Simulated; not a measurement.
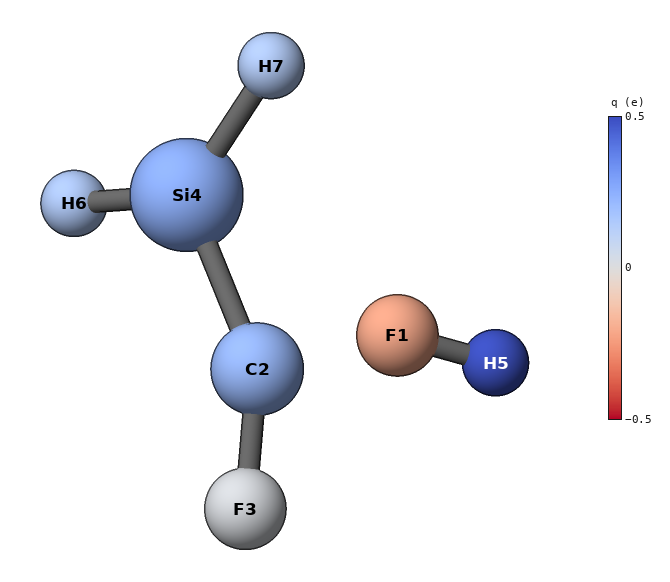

Atoms are coloured by their Mulliken charges. State: charge +1, singlet. The computed structure is the end point of a PBE0-D4/def2-TZVP optimisation. No frequency run is at hand to confirm it as a minimum. Method: RKS PBE0-D4/def2-TZVP.

List the Mulliken charges.

```tsv
atom	value (e)
F1	−0.21
C2	0.20
F3	0.02
Si4	0.24
H5	0.48
H6	0.14
H7	0.13
```

Mulliken values depend strongly on the basis set and can even reverse the polarity of a bond.

Time and hardware: the PBE0-D4/def2-TZVP run behind this (7 atoms in its input) took 38 s (wall time) on 2 threads of Arm Neoverse V2. The host was shared with other jobs. The program was a development build.
